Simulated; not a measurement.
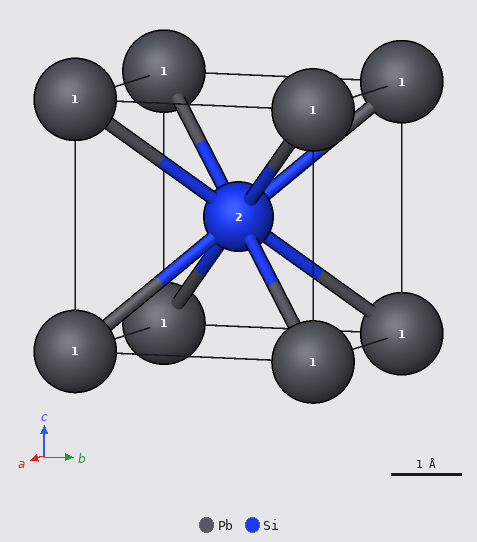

Figure 1. The structure (ball-and-stick view of the cell of the calculation, seen slightly off an axis; atoms are numbered from 1 in the order of the input). An atom can appear more than once, as a periodic image. Near neighbours in the periodic cell (some may lie outside the picture): Pb has 8 Si at 3.15 Å; Si has 8 Pb at 3.15 Å.

# Run report: PbSi, single-point calculation

The run: single-point calculation of PbSi (Pm-3m, 2 atoms in the cell). Method and program: DFT, PBE, plane waves, PAW, no spin polarisation.

Figures and captions count atoms from 1; the log counts them from 0 in places.

The input:
```yaml
crystal:
  lattice:
    - [3.6368, 0.0, 0.0]
    - [0.0, 3.6368, 0.0]
    - [0.0, 0.0, 3.6368]
  atoms:
    - { symbol: Pb, position: [0.0, 0.0, 0.0] }
    - { symbol: Si, position: [0.5, 0.5, 0.5] }
basis:
  ecutwfc: 420
kpoints:
  mp_grid: { grid: [4, 4, 4] }
hamiltonian:
  xc: pbe
scf:
  occupations: { method: fermi_dirac, width: 0.15 }
output:
  forces: true
  eigenvalues: true
  stress: true
```

Launch command:
```bash
dft run input.yaml --threads 1 --pin off --max-ram 1228MiB --backend cpu --events-out ev --progress --plain --runs-dir out
```

What the program printed:
```
Engine: dft, aarch64-unknown-linux-gnu
Pseudopotentials: kind: paw
Pseudopotential: Pb, paw, valence charge 14, recommended cutoff 420 eV (normal), Pb.paw
Pseudopotential: Si, paw, valence charge 4, recommended cutoff 420 eV (normal), Si.paw
Functional definition: PBE
  parameter kappa = 0.804
  parameter beta = 0.06672455060314922
  exchange = pbe_x(kappa = kappa, mu = beta*pi^2/3)
  correlation = pbe_c(beta = beta)
Crystal: 2 atoms, lattice volume = 48.101 Å³
Basis set: ecut = 420 eV, 925 PW (Γ), exchange–correlation on 50×50×50 points (8 copies of the dense FFT grid, shifted against one another)
Bands: 13, of which v1, the nominal top of the filled ones, is band 9 counted from 1 (8 counted from 0)
Symmetry: 48 space group operations
Space group: Pm-3m (ITA 221), of the structure as read, at distance tolerance 3.6e-5 Å
k-points: 10 of 64
Non-local potential: Pb, projectors of the file, l = 0: 2, l = 1: 2, l = 2: 2, l = 3: 2
Non-local potential: Si, projectors of the file, l = 0: 2, l = 1: 2, l = 2: 2
PAW form: soft (Blöchl's): semilocal exchange-correlation on the pseudo side does not see the compensation charge
PAW one-centre angular grid: Pb, 590 points (default); XC on 64 Gauss nodes
PAW one-centre angular grid: Si, 110 points (default); XC on 64 Gauss nodes
Initial density: superposition of atomic densities (neutral atoms: chi_scale 0, normalization atom), corrected by the library's trained network
Initial wavefunctions: pseudopotential atomic-orbital guess
Functional: x = pbe(κ = 0.804, μ = 0.2195149727645171), c = pbe(β = 0.06672455060314922)
SCF iter   1: F=—  HF=-12541.112048 eV  |F-HF|=—  |Δ(HF+E_count)|=         —  Δρ=2.69e-3  dr2=8.16e-3  ethr=1.77e-3  ⟨swp⟩=7.1  Hψ=1802  notcnv=0  defer=3
automatic band count: the SCF goes on with 17 bands, as 13 were too few: the levels above may hold too much charge
preconditioner: auto → none  [metal: Δε(μ)=0.220 eV  Ē_g=18.286 eV  σ=0.150 eV  W_gap=0.35  n_scr=6 (ndim 8)  ℏωp=22.7 eV  f_vac=0.000  D(μ)=1.79/eV (n_scr^D=18)  sad-step TF]
SCF iter   2: F=—  HF=-12541.111190 eV  |F-HF|=—  |Δ(HF+E_count)|=   8.58e-4  Δρ=1.99e-3  dr2=4.88e-3  ethr=4.53e-5  ⟨swp⟩=1.2  Hψ=252  notcnv=0  defer=3
SCF iter   3: F=—  HF=-12541.109992 eV  |F-HF|=—  |Δ(HF+E_count)|=   1.20e-3  Δρ=7.94e-4  dr2=4.44e-4  ethr=2.71e-5  ⟨swp⟩=1.5  Hψ=177  notcnv=0  defer=3
SCF iter   4: F=—  HF=-12541.109849 eV  |F-HF|=—  |Δ(HF+E_count)|=   1.42e-4  Δρ=2.16e-4  dr2=1.68e-5  ethr=2.47e-6  ⟨swp⟩=2.3  Hψ=237  notcnv=0  defer=3
SCF iter   5: F=—  HF=-12541.109837 eV  |F-HF|=—  |Δ(HF+E_count)|=   1.22e-5  Δρ=1.06e-4  dr2=6.15e-6  ethr=9.33e-8  ⟨swp⟩=2.0  Hψ=257  notcnv=0  defer=3
SCF iter   6: F=—  HF=-12541.109834 eV  |F-HF|=—  |Δ(HF+E_count)|=   2.94e-6  Δρ=3.15e-5  dr2=5.41e-7  ethr=3.42e-8  ⟨swp⟩=2.4  Hψ=230  notcnv=0  defer=3
SCF iter   7: F=-12541.109834 eV  HF=-12541.109834 eV  |F-HF|=5.37e-9  |Δ(HF+E_count)|=   2.67e-7  Δρ=3.54e-6  dr2=6.15e-9  ethr=5.56e-10  ⟨swp⟩=8.4  Hψ=859  notcnv=0
SCF 1 converged in 7 iterations: F = -12541.109834 eV  dr2 = 6.15e-9
  greatest PAW one-centre occupation: 0.979 electrons in one spin orbital (limit 2), on the Pb atom at site 0 (counted from 0), in its partial waves of l = 2
```

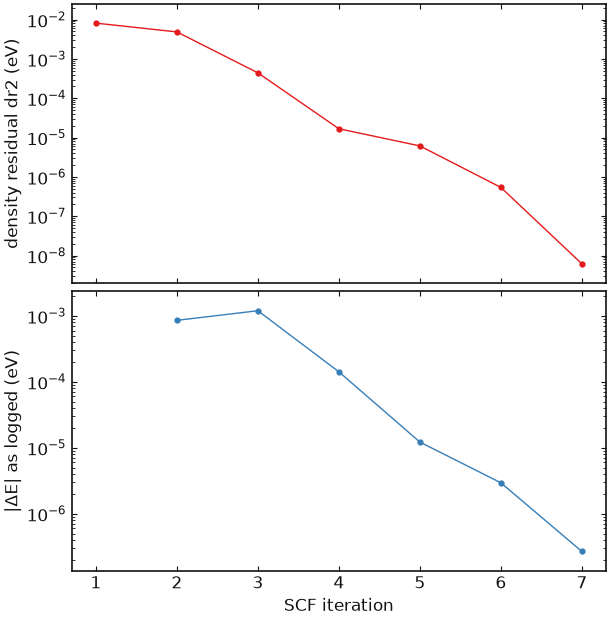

Figure 2. Convergence of the self-consistent field: density residual dr2 and size of the energy change against the SCF iteration. The residual falls at every step.

```
SCF converged after 7 iterations
Free energy (F): -12541.109834 eV
Harris-Foulkes:  -12541.109834 eV  (|F-HF|=5.37e-9)
Internal energy: -12540.985188 eV  (E = F + TS)
E sigma→0 (E₀):  -12541.047511 eV
Entropy (-TS):   -0.124646 eV (-62.323 meV/atom)
Fermi energy:    9.957121 eV
--- Per-component energies (eV) ---
  E_band       = -31.710266
  E_kinetic    = 325.870379
  E_local      = -1144.158111  (includes V_loc(G=0)·N_el)
  E_nonlocal   = 376.121127
  E_hartree    = 462.819533
  E_xc         = -274.775690
  E_vxc        = -177.627865  (∫ρ·V_xc dr)
  E_paw        = -10918.239106  (= ΣΔE_a)
  E_vpaw       = -337.557551  (= ΣTr[D̂ρ^β])
  E_aug_tail   = 0.000056  (compensation charges beyond the density's cutoff)
  E_ewald      = -1368.623376
  E_smearing   = -0.124646  (= −TS)
  E_closure    = -0.000000  (closes the sum)
  Σ components = -12541.109834   (vs F -12541.109834, Δ=0.00e0)
--- Forces (eV/Å), atoms counted from 1 ---
  atom   1  Pb     0.00000000     0.00000000     0.00000000
  atom   2  Si    -0.00000000     0.00000000     0.00000000
  max |Σ_I F_I| component: 1.81e-31 eV/Å
--- Stress (GPa, compression-positive) ---
       -0.194107       0.000000       0.000000
        0.000000      -0.194107       0.000000
        0.000000       0.000000      -0.194107
  P = ⅓ Tr σ = -0.1941 GPa (-1.941 kbar)
--- Band table (eV; the first three rows and the last of 10) ---
  k-point 0: bands = ["-7.2353", "-7.2353", "-7.0356", "-7.0356", "-7.0356", "-2.1739", "6.6172", "9.3532", "9.3532", "9.3532", "13.8897", "13.8897", "18.0787", "18.0787", "18.0787", "21.7039", "21.7039"]
  k-point 1: bands = ["-7.2289", "-7.1493", "-7.0689", "-7.0689", "-7.0321", "-1.4518", "4.1746", "9.8383", "10.1154", "10.1154", "14.3041", "14.9975", "15.6424", "15.6424", "17.8153", "19.9239", "21.6761"]
  k-point 2: bands = ["-7.2225", "-7.1019", "-7.1019", "-7.0646", "-7.0287", "0.2765", "1.3036", "11.5166", "11.8337", "11.8337", "12.0315", "12.8934", "12.8934", "14.9622", "18.0478", "21.6466", "23.2076"]
  k-point 9: bands = ["-7.1825", "-7.1825", "-7.1825", "-6.9414", "-6.9414", "3.5094", "4.4011", "8.3707", "8.3707", "8.3707", "8.4734", "8.4734", "8.4734", "25.6914", "25.6914", "26.4366", "26.4366"]
```

Key numbers:

```json
{"quantity": "outcome", "value": "converged"}
{"quantity": "space group (tolerance 0.01 Å)", "value": "Pm-3m (221)"}
{"quantity": "electrons treated", "value": "18"}
{"quantity": "free energy", "value": "−12541.1098 eV"}
{"quantity": "Fermi energy", "value": "9.957 eV"}
{"quantity": "gap on the k-point mesh", "value": "none (metallic)"}
{"quantity": "pressure", "value": "−0.19 GPa"}
{"quantity": "largest force (length of the vector)", "value": "under 0.001 eV/Å"}
{"quantity": "hardware", "value": "1 thread of Arm Neoverse V2, 128 GiB of memory available, shared host"}
{"quantity": "wall time", "value": "0.96 s"}
{"quantity": "peak memory", "value": "0.26 GiB"}
```

Notes:

Settings chosen away from the usual ones: kpoints.mp_grid.grid set to [4, 4, 4] (from [12, 12, 12]). These settings are looser than, or depart from, a standard set-up, so the numbers are not reference values for this system. Spin–orbit coupling is left out, which matters for Pb.
